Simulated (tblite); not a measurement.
Geometry relaxation of CH10NPSi2

The run: geometry relaxation of CH10NPSi2. Method and program: GFN2-xTB geometry optimisation, gas phase (tblite 0.8.0).

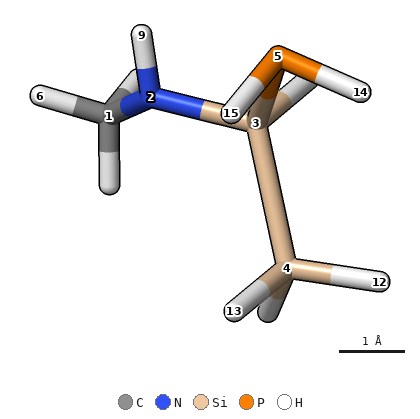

Fig. 1: The input geometry (stick view, seen at a tilt; atoms are numbered from 1 in the order of the input).

**The input**
```
{"job": {"xc": "GFN2-xTB", "basis": "xTB", "kind": "relax"}, "charge": 0, "multiplicity": 1}
C     -2.251000    -0.541600     0.422400
N     -1.275600     0.475600     0.066500
Si     0.251300     0.143000    -0.644900
Si     1.745200    -1.001800     0.665100
P      0.985700     2.161000    -1.186600
H     -3.117200    -0.062600     0.915100
H     -2.632900    -1.053800    -0.470100
H     -1.846000    -1.275100     1.123700
H     -1.724100     1.193100    -0.472900
H     -0.051000    -0.581700    -1.901700
H      1.196600    -2.341700     1.059100
H      3.016800    -1.229800    -0.063500
H      2.057600    -0.247700     1.924400
H      2.301100     1.781600    -1.569900
H      1.339400     2.589600     0.111400
```

The first line tells a small driver script what to run in tblite; the rest is the geometry in Å.

Hardware: 1 CPU thread, shared host.

Command:
```bash
OMP_NUM_THREADS=1 python <driver script> task.json out
```

**What the program printed**
```
step      E/eV     max force
  0    -438.92331    0.931
  1    -438.97890    0.529
  2    -439.01902    0.401
  3    -439.03010    0.404
  4    -439.05680    0.359
  5    -439.06914    0.314
  6    -439.08356    0.283
  7    -439.09131    0.219
  8    -439.09746    0.218
  9    -439.10302    0.219
 10    -439.10899    0.188
 11    -439.11297    0.154
 12    -439.11486    0.098
 13    -439.11596    0.074
 14    -439.11692    0.072
 15    -439.11783    0.078
 16    -439.11866    0.078
 17    -439.11955    0.094
 18    -439.12071    0.096
 19    -439.12223    0.119
 20    -439.12377    0.114
 21    -439.12496    0.078
 22    -439.12594    0.076
 23    -439.12705    0.132
 24    -439.12851    0.185
 25    -439.13032    0.189
 26    -439.13221    0.132
 27    -439.13398    0.120
 28    -439.13578    0.122
 29    -439.13754    0.161
 30    -439.13906    0.146
 31    -439.14046    0.110
 32    -439.14190    0.150
 33    -439.14352    0.163
 34    -439.14534    0.131
 35    -439.14698    0.105
 36    -439.14812    0.081
 37    -439.14882    0.066
 38    -439.14924    0.047
 39    -439.14952    0.037
 40    -439.14974    0.036
 41    -439.14993    0.043
 42    -439.15011    0.040
 43    -439.15027    0.037
 44    -439.15040    0.036
 45    -439.15055    0.038
 46    -439.15072    0.049
 47    -439.15088    0.040
 48    -439.15100    0.023
 49    -439.15110    0.028
 50    -439.15122    0.034
 51    -439.15138    0.040
 52    -439.15159    0.045
 53    -439.15178    0.037
 54    -439.15192    0.025
 55    -439.15204    0.026
 56    -439.15219    0.039
 57    -439.15236    0.039
 58    -439.15250    0.023
 59    -439.15259    0.027
 60    -439.15265    0.029
 61    -439.15274    0.025
 62    -439.15283    0.029
 63    -439.15291    0.022
 64    -439.15297    0.021
 65    -439.15303    0.022
 66    -439.15311    0.031
 67    -439.15321    0.030
 68    -439.15328    0.019
 69    -439.15332    0.015
 70    -439.15335    0.016
 71    -439.15340    0.024
 72    -439.15346    0.027
 73    -439.15353    0.021
 74    -439.15358    0.020
 75    -439.15363    0.018
 76    -439.15368    0.022
 77    -439.15375    0.025
 78    -439.15381    0.017
 79    -439.15384    0.015
 80    -439.15387    0.015
 81    -439.15391    0.017
 82    -439.15398    0.020
 83    -439.15405    0.018
 84    -439.15411    0.019
 85    -439.15414    0.014
 86    -439.15417    0.013
 87    -439.15420    0.013
 88    -439.15425    0.013
 89    -439.15431    0.015
 90    -439.15436    0.015
 91    -439.15440    0.014
 92    -439.15444    0.015
 93    -439.15448    0.015
 94    -439.15454    0.019
 95    -439.15460    0.020
 96    -439.15463    0.012
 97    -439.15465    0.010
 98    -439.15467    0.010
 99    -439.15470    0.022
100    -439.15475    0.032
101    -439.15482    0.034
102    -439.15489    0.024
103    -439.15494    0.021
104    -439.15501    0.022
105    -439.15510    0.027
106    -439.15519    0.025
107    -439.15526    0.024
108    -439.15532    0.022
109    -439.15537    0.025
110    -439.15543    0.023
111    -439.15547    0.012
112    -439.15548    0.009
113    -439.15549    0.009
114    -439.15550    0.013
115    -439.15551    0.013
116    -439.15553    0.011
117    -439.15555    0.012
118    -439.15558    0.018
119    -439.15561    0.024
120    -439.15564    0.021
121    -439.15567    0.014
122    -439.15570    0.016
123    -439.15573    0.017
124    -439.15576    0.018
125    -439.15580    0.017
126    -439.15584    0.014
127    -439.15589    0.022
128    -439.15596    0.044
129    -439.15604    0.035
130    -439.15613    0.028
131    -439.15622    0.014
132    -439.15625    0.013
133    -439.15630    0.016
134    -439.15634    0.017
135    -439.15639    0.012
136    -439.15642    0.012
137    -439.15643    0.012
138    -439.15645    0.012
139    -439.15648    0.016
140    -439.15651    0.017
141    -439.15655    0.017
142    -439.15657    0.012
143    -439.15659    0.013
144    -439.15662    0.019
145    -439.15667    0.027
146    -439.15673    0.029
147    -439.15679    0.024
148    -439.15685    0.021
149    -439.15691    0.018
150    -439.15696    0.020
151    -439.15703    0.017
152    -439.15714    0.024
153    -439.15722    0.023
154    -439.15732    0.023
155    -439.15738    0.024
156    -439.15744    0.026
157    -439.15754    0.033
158    -439.15764    0.036
159    -439.15778    0.029
160    -439.15788    0.016
161    -439.15794    0.018
162    -439.15798    0.016
163    -439.15801    0.012
164    -439.15803    0.014
165    -439.15804    0.013
166    -439.15805    0.009
167    -439.15806    0.006
168    -439.15806    0.005
169    -439.15807    0.007
170    -439.15807    0.005
171    -439.15808    0.005
172    -439.15808    0.005
173    -439.15809    0.006
174    -439.15809    0.004
175    -439.15809    0.004
176    -439.15809    0.004
177    -439.15810    0.005
178    -439.15810    0.005
179    -439.15810    0.005
180    -439.15811    0.005
181    -439.15811    0.006
182    -439.15812    0.010
183    -439.15812    0.010
184    -439.15813    0.007
185    -439.15813    0.006
186    -439.15814    0.006
187    -439.15814    0.009
188    -439.15815    0.010
189    -439.15816    0.009
190    -439.15816    0.007
191    -439.15817    0.006
192    -439.15818    0.008
193    -439.15819    0.010
194    -439.15820    0.013
195    -439.15821    0.012
196    -439.15823    0.012
197    -439.15824    0.016
198    -439.15826    0.014
199    -439.15827    0.009
200    -439.15827    0.006
201    -439.15828    0.006
202    -439.15828    0.007
203    -439.15829    0.007
204    -439.15829    0.006
205    -439.15829    0.006
206    -439.15830    0.005
207    -439.15830    0.004
208    -439.15830    0.003
209    -439.15830    0.003
```

**Trajectory as extended XYZ (Å, eV, eV/Å), 12 frames, from step=0 to step=209**
```
15
Properties=species:S:1:pos:R:3:forces:R:3 step=0 energy=-438.92331
C    -2.2510   -0.5416    0.4224   -0.4240   0.3290   0.0720
N    -1.2756    0.4756    0.0665   -0.2780  -0.2720   0.4200
Si    0.2513    0.1430   -0.6449    0.1170  -0.6220  -0.1500
Si    1.7452   -1.0018    0.6651    0.1260  -0.4300   0.6670
P     0.9857    2.1610   -1.1866    0.6290   0.6720  -0.1430
H    -3.1172   -0.0626    0.9151    0.3610  -0.1230  -0.1420
H    -2.6329   -1.0538   -0.4701    0.0920  -0.1360   0.1470
H    -1.8460   -1.2751    1.1237    0.1910   0.1860  -0.2650
H    -1.7241    1.1931   -0.4729   -0.4170   0.4320   0.0560
H    -0.0510   -0.5817   -1.9017    0.2490   0.0130  -0.2270
H     1.1966   -2.3417    1.0591    0.2880   0.4660  -0.0920
H     3.0168   -1.2298   -0.0635   -0.2410   0.0370   0.2080
H     2.0576   -0.2477    1.9244   -0.0330  -0.3410  -0.4330
H     2.3011    1.7816   -1.5699   -0.6680   0.1110   0.3950
H     1.3394    2.5896    0.1114    0.0080  -0.3220  -0.5140
15
Properties=species:S:1:pos:R:3:forces:R:3 step=19 energy=-439.12223
C    -2.2412   -0.5354    0.4092    0.0360  -0.0230   0.0180
N    -1.3042    0.4836    0.0049    0.0070   0.0310  -0.0130
Si    0.2297    0.1422   -0.7006    0.0720  -0.0180   0.0930
Si    1.6866   -1.0217    0.7063   -0.0160   0.0280  -0.0500
P     0.9632    2.1988   -1.2390   -0.0820   0.0100  -0.0440
H    -3.0703   -0.0901    0.9591    0.0360  -0.0180   0.0190
H    -2.6491   -1.1007   -0.4358   -0.0100   0.0420  -0.0310
H    -1.7233   -1.2378    1.0585    0.0050  -0.0580   0.0420
H    -1.7679    1.3225   -0.3135   -0.0350   0.0060  -0.0100
H     0.1275   -0.5455   -2.0089   -0.0210  -0.0330  -0.0840
H     1.2061   -2.3469    1.1125   -0.0190   0.0220  -0.0100
H     2.9539   -1.2355   -0.0117   -0.0540  -0.0070   0.0660
H     2.0327   -0.3044    1.9398   -0.0200  -0.0120  -0.0160
H     2.2250    1.7446   -1.5506    0.0510   0.0150   0.0060
H     1.3271    2.5345    0.0478    0.0500   0.0150   0.0130
15
Properties=species:S:1:pos:R:3:forces:R:3 step=38 energy=-439.14924
C    -2.1387   -0.5806    0.4323   -0.0180  -0.0070  -0.0020
N    -1.2578    0.4779    0.0036   -0.0140   0.0020  -0.0030
Si    0.2586    0.1821   -0.7588    0.0260   0.0140   0.0370
Si    1.5820   -1.0216    0.7307    0.0010   0.0070   0.0070
P     0.9620    2.2499   -1.3026   -0.0080  -0.0140   0.0220
H    -2.8702   -0.2019    1.1467    0.0250   0.0250   0.0290
H    -2.6827   -1.0388   -0.4002    0.0020  -0.0060  -0.0320
H    -1.5481   -1.3555    0.9165    0.0110  -0.0060  -0.0060
H    -1.7722    1.3002   -0.2774   -0.0160   0.0220  -0.0210
H     0.1434   -0.4771   -2.0843   -0.0050  -0.0320  -0.0290
H     0.9822   -2.3067    1.1070    0.0060  -0.0030  -0.0150
H     2.9015   -1.3263    0.1701    0.0110  -0.0090  -0.0150
H     1.8338   -0.3047    1.9848   -0.0020   0.0060   0.0230
H     2.2257    1.8267   -1.6605   -0.0260  -0.0130   0.0000
H     1.3763    2.5847   -0.0298    0.0080   0.0130   0.0040
15
Properties=species:S:1:pos:R:3:forces:R:3 step=57 energy=-439.15236
C    -2.1386   -0.5753    0.4308   -0.0110  -0.0150  -0.0010
N    -1.2693    0.4850   -0.0159    0.0000  -0.0230   0.0020
Si    0.2620    0.1863   -0.7447   -0.0010   0.0270  -0.0090
Si    1.5819   -1.0192    0.7438    0.0110  -0.0100   0.0270
P     0.9470    2.2588   -1.2893    0.0200  -0.0280   0.0190
H    -2.8303   -0.2061    1.1900    0.0110   0.0040  -0.0130
H    -2.7204   -1.0114   -0.3888   -0.0120   0.0100   0.0110
H    -1.5317   -1.3658    0.8685   -0.0060   0.0160  -0.0030
H    -1.7899    1.2954   -0.3218   -0.0010  -0.0080   0.0080
H     0.1724   -0.4970   -2.0629   -0.0040   0.0040  -0.0140
H     0.9838   -2.3147    1.0893    0.0110   0.0120  -0.0060
H     2.9036   -1.3133    0.1805    0.0010   0.0010  -0.0020
H     1.8270   -0.3256    2.0133   -0.0080  -0.0030   0.0000
H     2.1948    1.8253   -1.6872   -0.0090   0.0130  -0.0070
H     1.4033    2.5856   -0.0275   -0.0010  -0.0010  -0.0130
15
Properties=species:S:1:pos:R:3:forces:R:3 step=76 energy=-439.15368
C    -2.1458   -0.5779    0.4315   -0.0040  -0.0060   0.0050
N    -1.2714    0.4690   -0.0352   -0.0030  -0.0090   0.0020
Si    0.2694    0.1824   -0.7470   -0.0130   0.0100  -0.0140
Si    1.5823   -1.0171    0.7545    0.0070  -0.0030   0.0140
P     0.9415    2.2629   -1.2783   -0.0010  -0.0110   0.0030
H    -2.7927   -0.2033    1.2266   -0.0070   0.0040   0.0000
H    -2.7773   -0.9848   -0.3660    0.0080   0.0140  -0.0060
H    -1.5427   -1.3907    0.8305    0.0130   0.0060  -0.0060
H    -1.7880    1.2856   -0.3310    0.0040  -0.0050   0.0040
H     0.1968   -0.4897   -2.0737    0.0000   0.0010   0.0120
H     0.9940   -2.3229    1.0765    0.0110   0.0070  -0.0080
H     2.9188   -1.2865    0.2130   -0.0070   0.0010   0.0030
H     1.7928   -0.3351    2.0367   -0.0080   0.0000  -0.0070
H     2.1741    1.8392   -1.7286    0.0000   0.0020  -0.0030
H     1.4438    2.5770   -0.0314   -0.0010  -0.0120  -0.0010
15
Properties=species:S:1:pos:R:3:forces:R:3 step=95 energy=-439.15460
C    -2.1504   -0.5755    0.4287   -0.0010   0.0030   0.0000
N    -1.2703    0.4663   -0.0364    0.0020   0.0060   0.0090
Si    0.2668    0.1739   -0.7512   -0.0060   0.0110  -0.0150
Si    1.5824   -1.0088    0.7603    0.0070  -0.0090   0.0120
P     0.9395    2.2581   -1.2652   -0.0070  -0.0080  -0.0020
H    -2.7727   -0.2083    1.2466   -0.0070   0.0000   0.0080
H    -2.8066   -0.9516   -0.3632    0.0000  -0.0070  -0.0070
H    -1.5494   -1.4053    0.7940   -0.0020  -0.0030   0.0000
H    -1.7783    1.2941   -0.3147   -0.0040  -0.0030   0.0000
H     0.1881   -0.5025   -2.0745    0.0030   0.0060   0.0030
H     1.0333   -2.3384    1.0516    0.0050   0.0050  -0.0080
H     2.9407   -1.2246    0.2502   -0.0040   0.0020   0.0040
H     1.7327   -0.3343    2.0548   -0.0010  -0.0040  -0.0030
H     2.1497    1.8379   -1.7744    0.0060  -0.0070   0.0000
H     1.4901    2.5270   -0.0286    0.0080   0.0080  -0.0030
15
Properties=species:S:1:pos:R:3:forces:R:3 step=114 energy=-439.15550
C    -2.1579   -0.5767    0.4269    0.0010   0.0000   0.0010
N    -1.2758    0.4743   -0.0147    0.0040   0.0000   0.0010
Si    0.2567    0.1803   -0.7400   -0.0030   0.0000  -0.0130
Si    1.5816   -0.9988    0.7678    0.0030  -0.0010   0.0050
P     0.9564    2.2505   -1.2724   -0.0070  -0.0020   0.0000
H    -2.7817   -0.2274    1.2518   -0.0010   0.0010  -0.0020
H    -2.8120   -0.9365   -0.3745    0.0010   0.0010   0.0020
H    -1.5577   -1.4148    0.7749    0.0000   0.0020   0.0050
H    -1.7842    1.3049   -0.2834    0.0020   0.0000   0.0000
H     0.1638   -0.4951   -2.0631    0.0040  -0.0020   0.0080
H     1.0837   -2.3590    1.0015   -0.0020  -0.0010  -0.0050
H     2.9609   -1.1390    0.2885   -0.0010   0.0010   0.0010
H     1.6695   -0.3601    2.0859   -0.0030  -0.0040  -0.0010
H     2.1392    1.7956   -1.8158    0.0020   0.0040  -0.0020
H     1.5532    2.5096   -0.0553    0.0010   0.0040   0.0010
15
Properties=species:S:1:pos:R:3:forces:R:3 step=133 energy=-439.15630
C    -2.1562   -0.5673    0.4352   -0.0030  -0.0060   0.0010
N    -1.2679    0.4800   -0.0023    0.0000   0.0000   0.0010
Si    0.2614    0.1809   -0.7328   -0.0040  -0.0080  -0.0090
Si    1.5801   -1.0060    0.7747    0.0050   0.0010   0.0110
P     0.9464    2.2494   -1.2883    0.0110   0.0080   0.0040
H    -2.7942   -0.2102    1.2457    0.0100  -0.0030   0.0020
H    -2.7980   -0.9363   -0.3724    0.0060   0.0060  -0.0030
H    -1.5610   -1.4021    0.8000    0.0000   0.0080   0.0080
H    -1.7707    1.3156   -0.2658   -0.0040   0.0000  -0.0080
H     0.1621   -0.5074   -2.0487    0.0010   0.0030   0.0030
H     1.1275   -2.3947    0.9126    0.0000  -0.0050   0.0020
H     2.9844   -1.0680    0.3550   -0.0030   0.0040  -0.0040
H     1.5847   -0.4376    2.1278   -0.0090  -0.0040  -0.0120
H     2.1132    1.8005   -1.8700   -0.0050  -0.0070  -0.0030
H     1.5838    2.5114   -0.0926   -0.0060   0.0030   0.0060
15
Properties=species:S:1:pos:R:3:forces:R:3 step=152 energy=-439.15714
C    -2.1483   -0.5549    0.4530    0.0010  -0.0050   0.0020
N    -1.2645    0.4880   -0.0040   -0.0050  -0.0020  -0.0050
Si    0.2612    0.1793   -0.7385   -0.0080  -0.0220   0.0070
Si    1.5689   -1.0175    0.7730   -0.0090   0.0160  -0.0030
P     0.9486    2.2475   -1.2910    0.0020   0.0090  -0.0060
H    -2.7908   -0.1853    1.2542    0.0090   0.0040   0.0000
H    -2.7852   -0.9443   -0.3487    0.0050   0.0000  -0.0010
H    -1.5488   -1.3774    0.8381    0.0010   0.0000   0.0030
H    -1.7720    1.3147   -0.2864   -0.0020   0.0000  -0.0010
H     0.1590   -0.5071   -2.0556    0.0000   0.0030   0.0080
H     1.1906   -2.4340    0.8350   -0.0100   0.0080  -0.0050
H     2.9896   -0.9863    0.4109    0.0100   0.0040   0.0060
H     1.4778   -0.5081    2.1464    0.0030  -0.0080  -0.0140
H     2.0989    1.7952   -1.9020    0.0050  -0.0030   0.0050
H     1.6106    2.4984   -0.1064    0.0020  -0.0040   0.0030
15
Properties=species:S:1:pos:R:3:forces:R:3 step=171 energy=-439.15808
C    -2.1305   -0.5443    0.4813    0.0010   0.0010  -0.0030
N    -1.2659    0.4963   -0.0159    0.0020   0.0030   0.0030
Si    0.2571    0.1830   -0.7534    0.0000  -0.0010  -0.0010
Si    1.5511   -1.0224    0.7595    0.0020  -0.0010   0.0030
P     0.9618    2.2464   -1.3040    0.0020  -0.0030   0.0000
H    -2.7835   -0.1528    1.2631    0.0030  -0.0020   0.0000
H    -2.7546   -0.9809   -0.3060   -0.0020   0.0000   0.0010
H    -1.5161   -1.3372    0.9042   -0.0030   0.0030  -0.0010
H    -1.7865    1.3075   -0.3187   -0.0020  -0.0010   0.0000
H     0.1504   -0.5037   -2.0693    0.0010   0.0000   0.0000
H     1.2286   -2.4536    0.7282    0.0010   0.0020  -0.0010
H     2.9868   -0.9106    0.4813   -0.0010   0.0000  -0.0010
H     1.3653   -0.5921    2.1496    0.0000  -0.0020  -0.0010
H     2.1121    1.7825   -1.9070    0.0000   0.0000   0.0020
H     1.6193    2.4898   -0.1150   -0.0030   0.0010  -0.0020
15
Properties=species:S:1:pos:R:3:forces:R:3 step=190 energy=-439.15816
C    -2.1334   -0.5393    0.4832    0.0030  -0.0020   0.0020
N    -1.2657    0.4981   -0.0152   -0.0010   0.0010  -0.0030
Si    0.2565    0.1798   -0.7524   -0.0030  -0.0030  -0.0060
Si    1.5547   -1.0228    0.7587   -0.0020   0.0000   0.0010
P     0.9627    2.2405   -1.3107    0.0030  -0.0020   0.0010
H    -2.7828   -0.1454    1.2668   -0.0020  -0.0010  -0.0030
H    -2.7606   -0.9742   -0.3026   -0.0010   0.0050   0.0030
H    -1.5212   -1.3342    0.9051    0.0030  -0.0030   0.0010
H    -1.7854    1.3078   -0.3236   -0.0010   0.0030   0.0020
H     0.1477   -0.5124   -2.0654    0.0010   0.0020  -0.0010
H     1.2489   -2.4570    0.7103    0.0020  -0.0010   0.0010
H     2.9898   -0.8895    0.4874    0.0010  -0.0020   0.0010
H     1.3570   -0.6101    2.1523    0.0000   0.0000   0.0000
H     2.1199    1.7756   -1.8996   -0.0020  -0.0010   0.0030
H     1.6075    2.4911   -0.1163   -0.0010   0.0040  -0.0020
15
Properties=species:S:1:pos:R:3:forces:R:3 step=209 energy=-439.15830
C    -2.1312   -0.5343    0.4875   -0.0010  -0.0010   0.0000
N    -1.2617    0.4998   -0.0146   -0.0010  -0.0010   0.0010
Si    0.2561    0.1749   -0.7581   -0.0010   0.0000  -0.0010
Si    1.5547   -1.0252    0.7553    0.0010   0.0000   0.0020
P     0.9649    2.2303   -1.3311   -0.0010   0.0000   0.0000
H    -2.7701   -0.1406    1.2800    0.0010   0.0000  -0.0010
H    -2.7700   -0.9599   -0.2940    0.0000   0.0010   0.0000
H    -1.5204   -1.3363    0.8982    0.0010   0.0020   0.0000
H    -1.7788    1.3134   -0.3169    0.0000  -0.0010   0.0000
H     0.1410   -0.5204   -2.0687    0.0000   0.0000  -0.0010
H     1.2730   -2.4635    0.6880   -0.0010  -0.0020   0.0000
H     2.9916   -0.8685    0.5060    0.0000   0.0010   0.0000
H     1.3312   -0.6310    2.1504    0.0010   0.0000  -0.0010
H     2.1403    1.7619   -1.8794    0.0020   0.0000  -0.0020
H     1.5751    2.5073   -0.1246    0.0000   0.0010   0.0010
```

**Key numbers**

| quantity | value |
| --- | --- |
| outcome | converged |
| total energy | −439.1583 eV |
| wall time | 1.1 s |
| peak memory | 0.18 GiB |

Hardware used: one thread of Intel Xeon 6975P-C. The machine was shared with other jobs.
